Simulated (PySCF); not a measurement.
Atomic calculation for Se⁺

Se⁺, configuration 1s2 2s2 2p6 3s2 3p6 3d10 4s2 4p2 5s1, multiplicity 2. Computed at this level: unrestricted BP86, aug-cc-pVTZ-PP with ECP10, scalar-relativistic core potential (PySCF).

The input:
```python
from pyscf import gto, scf, dft, mp, cc
mol = gto.M(atom="Se 0 0 0", charge=1, spin=1, symmetry="D2h",
            basis="aug-cc-pVTZ-PP",
            ecp="aug-cc-pVTZ-PP")
mf = dft.UKS(mol, xc="B88,P86")
mf.irrep_nelec = {'Ag': (4, 5), 'B1g': (1, 1), 'B2g': (1, 1), 'B3g': (1, 1), 'B1u': (2, 1), 'B2u': (2, 1), 'B3u': (1, 1)}
mf.kernel()
```

The script is an equivalent of what the driver set up; the driver started from orbitals of its own, so the log can be shorter than this script's would be, and it computed the properties (radii, ⟨L²⟩, response) afterwards. It held the occupations shell by shell, which the script's counts by irreducible representation don't always enforce.

Log (extracts):
```
damping factor = 0
level_shift factor = 0
DIIS = <class 'pyscf.scf.diis.CDIIS'>
diis_start_cycle = 1
diis_space = 10
diis_damp = 0
SCF conv_tol = 1e-09
SCF conv_tol_grad = None
number electrons alpha = 12  beta = 11
XC functionals = B88,P86
    A. D. Becke.,  Phys. Rev. A 38, 3098 (1988)
    J. P. Perdew.,  Phys. Rev. B 33, 8822 (1986)
cycle= 1 E= -372.483334280088  delta_E= -0.0113  |g|= 0.0895  |ddm|= 0.738
cycle= 2 E= -372.484697742913  delta_E= -0.00136  |g|= 0.0598  |ddm|= 0.211
cycle= 3 E= -372.4854643669  delta_E= -0.000767  |g|= 0.00423  |ddm|= 0.0779
cycle= 4 E= -372.48566701463  delta_E= -0.000203  |g|= 0.00229  |ddm|= 0.0798
cycle= 5 E= -372.485729906589  delta_E= -6.29e-05  |g|= 0.000412  |ddm|= 0.0687
cycle= 6 E= -372.485730098779  delta_E= -1.92e-07  |g|= 0.000134  |ddm|= 0.0133
cycle= 7 E= -372.485730307527  delta_E= -2.09e-07  |g|= 8.04e-06  |ddm|= 0.00435
cycle= 8 E= -372.485730307684  delta_E= -1.57e-10  |g|= 1.04e-06  |ddm|= 0.000179
converged SCF energy = -372.485730307684  <S^2> = 1.7514791  2S+1 = 2.8294728
```

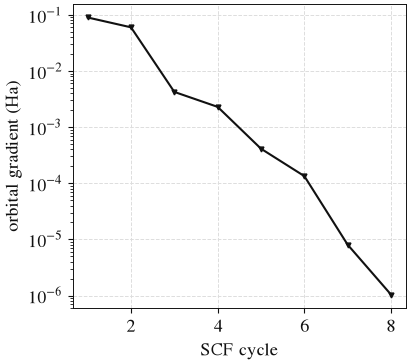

Figure 1. Convergence: orbital gradient against the SCF cycle. The residual falls at every step. It goes from 0.089 to 1.0×10⁻⁶ in 8 steps.

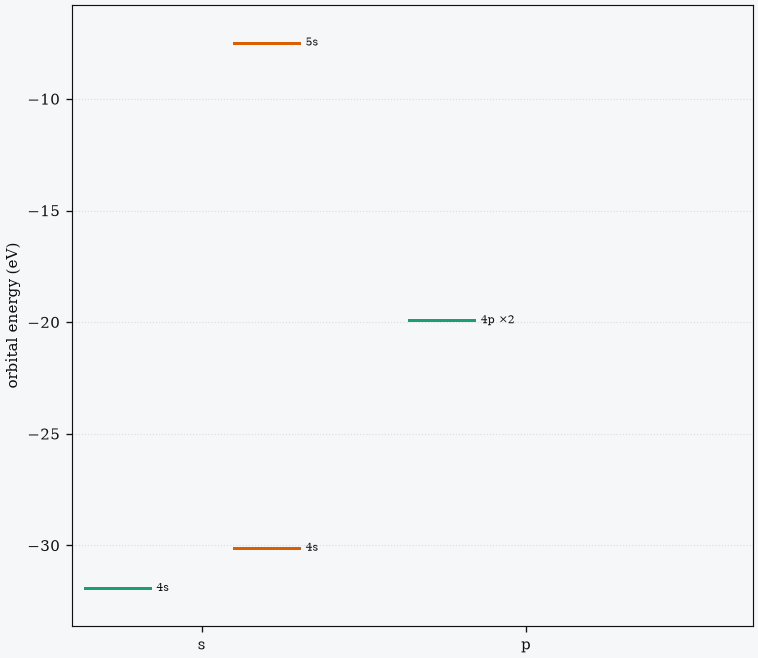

Figure 2. Orbital energies of the mean field, from the top down to −31.9 eV, by angular momentum, α spin at the left of each column and β at the right; ×n counts the orbitals under one label. Empty levels that the record names by l alone aren't drawn. The highest filled orbital is 5s β at −7.48 eV, the lowest empty one p α at −19.7 eV.

Results in brief:

- outcome: converged
- total energy (valence electrons, under a core potential): −372.485730 hartree
- ⟨S²⟩: 1.751
- ⟨L²⟩: 2.58
- SCF iterations: 8
- hardware: 1 CPU thread, shared host
- CPU time: 0.68 s (integrals apart)

Remarks:

The driver held the occupations shell by shell, and empty p levels lie below the filled 5s. This is not the ground configuration of the species. ⟨S²⟩ is 1.75 where a pure state of this multiplicity has 0.75, so the determinant is spin-contaminated.
